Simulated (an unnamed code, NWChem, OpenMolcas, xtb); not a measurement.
# Redistribution: CH2F2 + C2H5I → CHF2I + C2H6

Species: CH2F2 (difluoromethane) `FCF`, singlet; C2H5I (iodoethane) `CCI`, singlet; CHF2I (difluoroiodomethane) `FC(F)I`, singlet; C2H6 (ethane) `CC`, singlet. The partners trade H for I; both sit on C, so the bond types are kept.

Shapes, held fixed at every level: PBE0-D4/def2-TZVP. Programs: unnamed code, NWChem 7.3.0, OpenMolcas 26.06, xtb 6.7.1. A level may come from different programs for different species; with the same settings they agree closely. The zero-point and thermal change to 298 K, harmonic and unscaled (PBE0-D4/def2-TZVP), is -3.1 kJ/mol.

```
              level                    kind  ΔH(298 K) (kJ/mol)  less CCSD(T)/def2-TZVPP
           GFN2-xTB          semi-empirical               +17.0                     -1.4
        HF/def2-SVP            Hartree–Fock               +30.4                    +12.0
      HF/def2-TZVPP            Hartree–Fock               +26.5                     +8.1
B3LYP-D4/def2-TZVPP           global hybrid                +9.9                     -8.5
 wB97X-V/def2-TZVPP  range-separated hybrid               +11.9                     -6.5
  B2PLYP/def2-TZVPP           double hybrid               +13.5                     -4.9
     MP2/def2-TZVPP     perturbation theory               +21.1                     +2.7
      CCSD/def2-SVP   coupled cluster or CI               +18.3                     -0.1
 CCSD(T)/def2-TZVPP   coupled cluster or CI               +18.4                      0.0
```

The highest level, CCSD(T)/def2-TZVPP, gives ΔH(298 K) = +18.4 kJ/mol; the levels span +9.9 to +30.4. The column of differences is taken from that level and isn't an error. No measured value is set beside it here. For atoms past krypton def2 sets carry core potentials with scalar relativity. Correlated rows may include outer-core shells of I, which these sets cover unevenly.

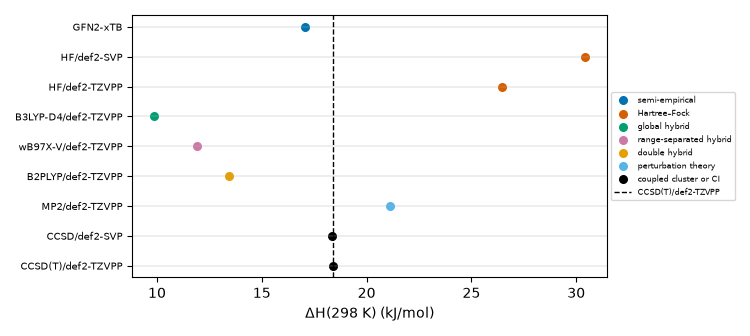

The values of the table, level by level.

Cost: B3LYP-D4/def2-TZVPP single point in the unnamed code (4 runs, 5 to 8 atoms), 0.65 to 2.3 s each on 2 to 4 threads; wB97X-V/def2-TZVPP single point in the unnamed code (4 runs, 5 to 8 atoms), 1.4 to 4.1 s each on 2 to 4 threads; PBE0-D4/def2-TZVP vibrational analysis in the unnamed code (4 runs, 5 to 8 atoms), 7 to 51 s each on 2 to 4 threads. Some hosts were shared with other jobs. The unnamed code was a development build.
